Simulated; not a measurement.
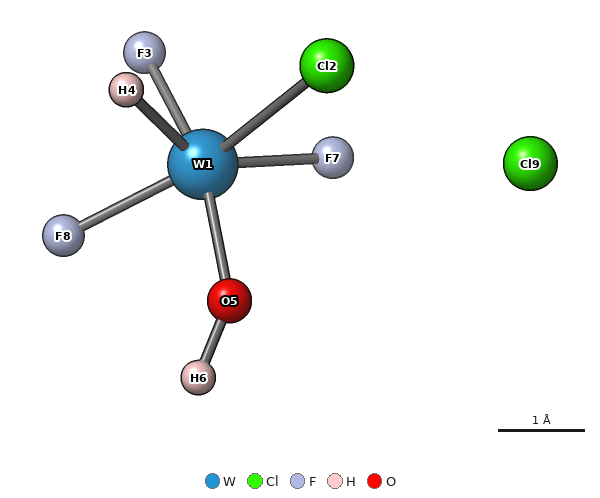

The input geometry (ball-and-stick view, seen at a tilt; atoms are numbered from 1 in the order of the input). Sticks mark near contacts. Bond lengths as drawn: Cl–W 2.38 Å, F–W 1.87 to 1.89 Å, H–O 0.98 Å, H–W 1.71 Å and O–W 1.86 Å.

# WH₂Cl₂OF₃: nudged elastic band

- system: WH₂Cl₂OF₃, multiplicity 2
- method: UKS PBE/def2-SVP

One setting was made poor on purpose. It belongs to a series of runs on one base structure; here: band between the two ends. Figures and captions count atoms from 1; the log counts them from 0 in places.

Input file:
```yaml
crystal:
  periodic: [false, false, false]
  atoms:
    - { symbol: W, position_ang: [0.019762, -0.067967, 0.24301] }
    - { symbol: Cl, position_ang: [0.523991, 0.931589, 2.337852] }
    - { symbol: F, position_ang: [1.662066, -0.230196, -0.636678] }
    - { symbol: H, position_ang: [0.341468, 1.601892, 0.054791] }
    - { symbol: O, position_ang: [-1.793823, -0.054211, 0.640667] }
    - { symbol: H, position_ang: [-2.663581, -0.146162, 0.2077] }
    - { symbol: F, position_ang: [0.563688, -1.614676, 1.166761] }
    - { symbol: F, position_ang: [-0.60396, -0.017096, -1.536075] }
    - { symbol: Cl, position_ang: [-0.416711, -0.659473, 4.235672] }
magnetization:
  spin_polarized: true
  initial_magnetization: 1
basis:
  gaussian: { orbitals: def2-SVP }
hamiltonian:
  xc: pbe
neb:
  order_check: false
  images: 9
  f_tol: 0.05
  max_iterations: 52
  initial_path: linear
  final_atoms:
    - { symbol: W, position_ang: [0.03735975, -0.25596745, -0.02764225] }
    - { symbol: Cl, position_ang: [0.80106283, -0.03286934, 2.40263481] }
    - { symbol: F, position_ang: [1.70346434, 0.40969609, -0.59826118] }
    - { symbol: H, position_ang: [-0.01717735, 1.33989736, 0.54188378] }
    - { symbol: O, position_ang: [-1.60729047, -0.3433358, 0.72884783] }
    - { symbol: H, position_ang: [-1.89364699, 0.00014697, 1.69875012] }
    - { symbol: F, position_ang: [0.80653834, -1.91733363, 0.38841508] }
    - { symbol: F, position_ang: [-0.60661953, -0.11057549, -1.76361065] }
    - { symbol: Cl, position_ang: [-1.59079092, 0.65404128, 3.34268246] }
```

Hardware: 4 threads of Arm Neoverse V2, 24 GiB of memory available, shared host.

Launched with:
```bash
dft run input.yaml --threads 4 --pin off --max-ram 5120MiB --backend cpu --events-out ev --progress --plain --runs-dir out
```

What the program printed:
```
Engine: dft, aarch64-unknown-linux-gnu
Functional definition: PBE
  parameter kappa = 0.804
  parameter beta = 0.06672455060314922
  exchange = pbe_x(kappa = kappa, mu = beta*pi^2/3)
  correlation = pbe_c(beta = beta)
1400 factors; their error is unknown
mean field evaluation 1: about -37057.6845 eV, gradient 5.9e1 eV
mean field evaluation 2: about -36730.1657 eV, gradient 2.3e2 eV
mean field evaluation 4: about -37063.9640 eV, gradient 4.0e1 eV
mean field evaluation 8: about -37070.7618 eV, gradient 2.0e0 eV
mean field evaluation 16: about -37070.7055 eV, gradient 6.0e-3 eV
mean field evaluation 32: about -37063.6512 eV, gradient 2.3e1 eV
mean field evaluation 64: about -37062.3022 eV, gradient 1.7e1 eV
mean field evaluation 96: about -37070.5442 eV, gradient 3.3e0 eV
mean field -37070.70554223 eV, -1362.3233012504 hartree, gradient 3.9e-5 eV, S^2 0.751891; 6 other end points of the search recorded, 0 dependent functions left out
the calculation of the forces begins
reference -37070.70561156 eV, -1362.3233037979 hartree; 43, 42 occupied and 91, 92 virtual orbitals, 1400 factors
1400 factors; their error is unknown
mean field evaluation 128: about -37070.6328 eV, gradient 2.1e0 eV
mean field -37071.14938869 eV, -1362.3396123066 hartree, gradient 1.8e-5 eV, S^2 0.751406; 2 other end points of the search recorded, 0 dependent functions left out
[... from here on the field's lines of each further geometry are left out, up to the last ...]
NEB iter   1: max|band force component| = 5.305e1 eV/Å  barrier→ = 6.6163 eV  barrier← = 7.0601 eV  Δτ_max = 0.1994 Å  (1614 SCF iters)
NEB iter   2: max|band force component| = 6.609e0 eV/Å  barrier→ = 0.6832 eV  barrier← = 1.1270 eV  Δτ_max = 0.2000 Å  (404 SCF iters)
NEB iter   3: max|band force component| = 2.249e0 eV/Å  barrier→ = 0.2015 eV  barrier← = 0.6454 eV  Δτ_max = 0.2000 Å  (399 SCF iters)
NEB iter   4: max|band force component| = 1.225e0 eV/Å  barrier→ = 0.0489 eV  barrier← = 0.4928 eV  Δτ_max = 0.2000 Å  (388 SCF iters)
NEB iter   5: max|band force component| = 1.113e0 eV/Å  barrier→ = 0.0146 eV  barrier← = 0.4584 eV  Δτ_max = 0.1301 Å  (381 SCF iters)
NEB iter   6: max|band force component| = 9.873e-1 eV/Å  barrier→ = 0.0110 eV  barrier← = 0.4549 eV  Δτ_max = 0.0760 Å  (363 SCF iters)
NEB iter   7: max|band force component| = 5.421e-1 eV/Å  barrier→ = 0.0093 eV  barrier← = 0.4532 eV  Δτ_max = 0.2000 Å  (354 SCF iters)
NEB iter   8: max|band force component| = 8.946e-1 eV/Å  barrier→ = 0.0088 eV  barrier← = 0.4527 eV  Δτ_max = 0.0661 Å  (377 SCF iters)
NEB iter   9: max|band force component| = 1.352e-1 eV/Å  barrier→ = 0.0072 eV  barrier← = 0.4510 eV  CI = image 2  Δτ_max = 0.0969 Å  (359 SCF iters)
NEB iter  10: max|band force component| = 1.299e-1 eV/Å  barrier→ = 0.0054 eV  barrier← = 0.4493 eV  CI = image 2  Δτ_max = 0.0916 Å  (354 SCF iters)
NEB iter  11: max|band force component| = 1.474e-1 eV/Å  barrier→ = 0.0056 eV  barrier← = 0.4495 eV  CI = image 2  Δτ_max = 0.0465 Å  (360 SCF iters)
NEB iter  12: max|band force component| = 1.338e-1 eV/Å  barrier→ = 0.0046 eV  barrier← = 0.4485 eV  CI = image 2  Δτ_max = 0.0456 Å  (358 SCF iters)
NEB iter  13: max|band force component| = 1.217e-1 eV/Å  barrier→ = 0.0043 eV  barrier← = 0.4481 eV  CI = image 2  Δτ_max = 0.0289 Å  (360 SCF iters)
the calculation of the forces begins
reference -37071.14105003 eV, -1362.3393058667 hartree; 43, 42 occupied and 91, 92 virtual orbitals, 1400 factors
1400 factors; their error is unknown
mean field evaluation 2016: about -37062.0597 eV, gradient 2.5e1 eV
mean field evaluation 2048: about -37064.7100 eV, gradient 1.2e1 eV
mean field evaluation 2080: about -37070.5742 eV, gradient 3.1e0 eV
mean field -37070.70134105 eV, -1362.3231468599 hartree, gradient 1.8e-5 eV, S^2 0.751676; 7 other end points of the search recorded, 0 dependent functions left out
the calculation of the forces begins
reference -37070.70141027 eV, -1362.3231494035 hartree; 43, 42 occupied and 91, 92 virtual orbitals, 1400 factors
NEB iter  14: max|band force component| = 2.768e-2 eV/Å  barrier→ = 0.0042 eV  barrier← = 0.4480 eV  CI = image 2  Δτ_max = 0.0000 Å  (1695 SCF iters)
```

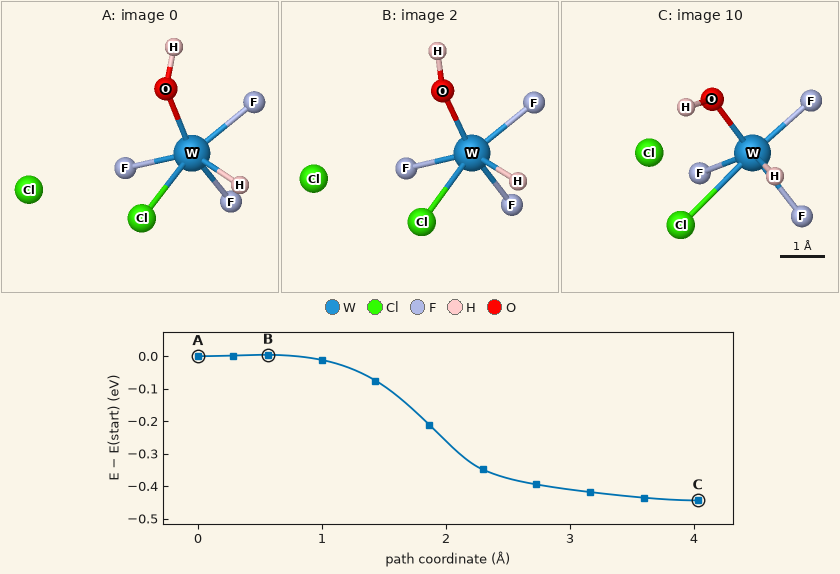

Images of the last band (counted from 0; ball-and-stick, seen at a tilt) above the energy along the path; the line is a cubic interpolation that uses the forces. The highest image is number 2, 0.004 eV above the start and 0.448 eV above the end (the climbing image); the end lies 0.444 eV below the start. The path is 4.03 Å long. The band converged in 14 iterations.

```
Total energy: -37070.70141027 eV, -1362.3231494035 hartree
Atom 0 at     0.036149    -0.100649     0.187592 Å, force     0.001743    -0.005106     0.000104 eV/Å
Atom 1 at     0.690286     0.911151     2.253120 Å, force     0.004623     0.002843    -0.005581 eV/Å
Atom 2 at     1.696360    -0.194430    -0.663712 Å, force    -0.001487     0.003870     0.000867 eV/Å
Atom 3 at     0.260059     1.585451     0.005050 Å, force     0.001062     0.000215    -0.000368 eV/Å
Atom 4 at    -1.734498    -0.083367     0.687730 Å, force    -0.007313     0.002793    -0.006781 eV/Å
Atom 5 at    -2.704100    -0.140097     0.628700 Å, force     0.007560    -0.003201     0.003920 eV/Å
Atom 6 at     0.599766    -1.640578     1.114984 Å, force    -0.001600    -0.002565     0.002807 eV/Å
Atom 7 at    -0.596463    -0.095088    -1.581301 Å, force    -0.001121     0.003036     0.000932 eV/Å
Atom 8 at    -0.614658    -0.498695     4.081537 Å, force    -0.003467    -0.001886     0.004101 eV/Å
Dipole moment:    -0.689117     0.093445    -0.518120 e Å
this run last wrote the band of iteration 14 to [file]
```

The last band as extended XYZ (Å, eV, eV/Å):
```
9
Properties=species:S:1:pos:R:3:forces:R:3 image=0 energy=-37070.70554
W     0.0198   -0.0680    0.2430    0.0240  -0.0212  -0.0087
Cl    0.5240    0.9316    2.3379   -0.0042   0.0001  -0.0257
F     1.6621   -0.2302   -0.6367   -0.0159  -0.0023   0.0107
H     0.3415    1.6019    0.0548   -0.0041   0.0015   0.0182
O    -1.7938   -0.0542    0.6407   -0.0053  -0.0006   0.0140
H    -2.6636   -0.1462    0.2077    0.0110  -0.0044  -0.0044
F     0.5637   -1.6147    1.1668   -0.0114   0.0118  -0.0088
F    -0.6040   -0.0171   -1.5361    0.0047   0.0097   0.0045
Cl   -0.4167   -0.6595    4.2357    0.0012   0.0054   0.0002
9
Properties=species:S:1:pos:R:3:forces:R:3 image=1 energy=-37070.70359
W     0.0338   -0.0821    0.2204    0.0031  -0.0009   0.0008
Cl    0.6225    0.9219    2.2971   -0.0019   0.0007   0.0016
F     1.6732   -0.2238   -0.6652   -0.0022  -0.0013  -0.0009
H     0.3134    1.5953    0.0353    0.0021  -0.0006  -0.0005
O    -1.7577   -0.0751    0.6792   -0.0027   0.0012   0.0042
H    -2.6843   -0.1719    0.3935    0.0008  -0.0024  -0.0105
F     0.5910   -1.6274    1.1408   -0.0011   0.0009   0.0016
F    -0.6107   -0.0354   -1.5482   -0.0028   0.0026   0.0011
Cl   -0.5484   -0.5578    4.1607    0.0047  -0.0002   0.0025
9
Properties=species:S:1:pos:R:3:forces:R:3 image=2 energy=-37070.70134
W     0.0361   -0.1006    0.1876    0.0017  -0.0051   0.0001
Cl    0.6903    0.9112    2.2531    0.0046   0.0028  -0.0056
F     1.6964   -0.1944   -0.6637   -0.0015   0.0039   0.0009
H     0.2601    1.5855    0.0050    0.0011   0.0002  -0.0004
O    -1.7345   -0.0834    0.6877   -0.0073   0.0028  -0.0068
H    -2.7041   -0.1401    0.6287    0.0076  -0.0032   0.0039
F     0.5998   -1.6406    1.1150   -0.0016  -0.0026   0.0028
F    -0.5965   -0.0951   -1.5813   -0.0011   0.0030   0.0009
Cl   -0.6147   -0.4987    4.0815   -0.0035  -0.0019   0.0041
9
Properties=species:S:1:pos:R:3:forces:R:3 image=3 energy=-37070.71709
W     0.0308   -0.1245    0.1254    0.0008   0.0059  -0.0089
Cl    0.7115    0.8958    2.1981    0.0159   0.0013  -0.0309
F     1.7295   -0.1536   -0.6537    0.0073   0.0071   0.0151
H     0.1994    1.5693   -0.0358   -0.0093   0.0014  -0.0086
O    -1.7220   -0.1038    0.6630    0.0234   0.0147  -0.0043
H    -2.6311   -0.0954    1.0067   -0.0014  -0.0096   0.0670
F     0.5929   -1.6543    1.0706    0.0012  -0.0115  -0.0018
F    -0.5710   -0.1546   -1.6460    0.0081  -0.0021  -0.0179
Cl   -0.7071   -0.4351    3.9856   -0.0460  -0.0072  -0.0097
9
Properties=species:S:1:pos:R:3:forces:R:3 image=4 energy=-37070.78041
W     0.0203   -0.1344    0.0763    0.0033   0.0115  -0.0290
Cl    0.7099    0.9054    2.1510   -0.0010  -0.0049  -0.0202
F     1.7366   -0.1444   -0.6728    0.0115   0.0064   0.0128
H     0.1670    1.5609   -0.0826   -0.0065  -0.0015  -0.0130
O    -1.7210   -0.1153    0.6676    0.0286  -0.0042  -0.0235
H    -2.4286   -0.1156    1.3409    0.0818  -0.0089   0.1723
F     0.5888   -1.6466    1.0459   -0.0080  -0.0050  -0.0115
F    -0.6000   -0.1944   -1.6810   -0.0003  -0.0004  -0.0228
Cl   -0.8401   -0.3718    3.8685   -0.1094   0.0070  -0.0652
9
Properties=species:S:1:pos:R:3:forces:R:3 image=5 energy=-37070.91579
W     0.0026   -0.1413    0.0381   -0.0202   0.0111  -0.0283
Cl    0.7138    0.9065    2.1255   -0.0092  -0.0105  -0.0068
F     1.7255   -0.1353   -0.7086    0.0116   0.0103   0.0013
H     0.1367    1.5555   -0.1071   -0.0060  -0.0006  -0.0081
O    -1.7158   -0.1229    0.7091    0.0299  -0.0072  -0.0040
H    -2.1570   -0.1408    1.5985    0.2144  -0.0166   0.2114
F     0.5845   -1.6384    1.0211   -0.0103  -0.0082  -0.0142
F    -0.6643   -0.2202   -1.6955   -0.0260  -0.0024  -0.0211
Cl   -0.9931   -0.3193    3.7324   -0.1841   0.0242  -0.1302
9
Properties=species:S:1:pos:R:3:forces:R:3 image=6 energy=-37071.05420
W    -0.0246   -0.1663   -0.0075   -0.0143   0.0073  -0.0103
Cl    0.7559    0.8588    2.1278    0.0091  -0.0306   0.0035
F     1.7072   -0.0874   -0.7436    0.0028   0.0280  -0.0016
H     0.0857    1.5343   -0.0988   -0.0128   0.0000   0.0074
O    -1.6756   -0.1255    0.7838    0.0209  -0.0199   0.0067
H    -1.8963   -0.1315    1.7927    0.1142   0.0076   0.0911
F     0.5899   -1.6616    0.9560    0.0013  -0.0189  -0.0206
F    -0.7406   -0.2737   -1.7158   -0.0160  -0.0121  -0.0149
Cl   -1.1687   -0.2033    3.6190   -0.1052   0.0386  -0.0614
9
Properties=species:S:1:pos:R:3:forces:R:3 image=7 energy=-37071.10017
W    -0.0435   -0.2157   -0.0450    0.0013  -0.0022   0.0048
Cl    0.8423    0.7200    2.1506    0.0108  -0.0252   0.0066
F     1.6760    0.0431   -0.7734    0.0031   0.0202  -0.0015
H    -0.0026    1.4867   -0.0255   -0.0124  -0.0059   0.0139
O    -1.6304   -0.1734    0.8348   -0.0024  -0.0091   0.0079
H    -1.7992   -0.0755    1.8825    0.0168   0.0067   0.0076
F     0.6514   -1.7319    0.8237    0.0117  -0.0122  -0.0239
F    -0.7864   -0.3485   -1.7384   -0.0039  -0.0075  -0.0064
Cl   -1.2746    0.0387    3.6045   -0.0249   0.0353  -0.0090
9
Properties=species:S:1:pos:R:3:forces:R:3 image=8 energy=-37071.12368
W    -0.0480   -0.2600   -0.0548    0.0067  -0.0049   0.0014
Cl    0.9122    0.5653    2.1755    0.0071  -0.0179   0.0058
F     1.6285    0.1513   -0.8135   -0.0039   0.0116  -0.0009
H    -0.0692    1.4349    0.0768   -0.0061  -0.0052   0.0118
O    -1.6002   -0.2598    0.8746   -0.0051  -0.0075   0.0091
H    -1.7755   -0.0390    1.9126    0.0025   0.0007  -0.0090
F     0.7382   -1.7945    0.6935    0.0093  -0.0037  -0.0166
F    -0.8270   -0.3832   -1.7329   -0.0014  -0.0013  -0.0002
Cl   -1.3260    0.3286    3.5819   -0.0092   0.0282  -0.0013
9
Properties=species:S:1:pos:R:3:forces:R:3 image=9 energy=-37071.14098
W    -0.0417   -0.3043   -0.0438   -0.0009  -0.0013   0.0000
Cl    0.9524    0.4098    2.2096    0.0027  -0.0136   0.0032
F     1.5775    0.2357   -0.8428   -0.0029   0.0086  -0.0007
H    -0.1096    1.3753    0.1960   -0.0033  -0.0031   0.0106
O    -1.5819   -0.3458    0.9046    0.0014  -0.0063   0.0031
H    -1.7751   -0.0015    1.9029   -0.0004   0.0005  -0.0017
F     0.8196   -1.8469    0.5944    0.0084  -0.0053  -0.0084
F    -0.8523   -0.4187   -1.7087   -0.0011   0.0003   0.0019
Cl   -1.3560    0.6401    3.5015   -0.0040   0.0202  -0.0079
9
Properties=species:S:1:pos:R:3:forces:R:3 image=10 energy=-37071.14939
W    -0.0305   -0.3482   -0.0183   -0.0068   0.0006   0.0180
Cl    0.9665    0.2601    2.2565   -0.0056   0.0048  -0.0095
F     1.5176    0.3156   -0.8594    0.0008  -0.0016   0.0006
H    -0.1334    1.3076    0.3306    0.0026   0.0016   0.0055
O    -1.5772   -0.4127    0.9243    0.0068   0.0058   0.0019
H    -1.7831    0.0505    1.8643    0.0001  -0.0043  -0.0058
F     0.8890   -1.8902    0.5307    0.0025  -0.0049  -0.0041
F    -0.8611   -0.4867   -1.6738   -0.0015  -0.0003  -0.0023
Cl   -1.3548    0.9478    3.3587    0.0011  -0.0016  -0.0042
```

Key numbers:

- outcome: converged
- highest image above the start: 0.004 eV
- highest image above the end: 0.448 eV
- wall time: 8 min (CPU time 31 min)
- peak memory: 0.32 GiB

Notes:

A deliberately poor setting: straight start. Whether the highest image is a saddle point, and of what order, was not checked.
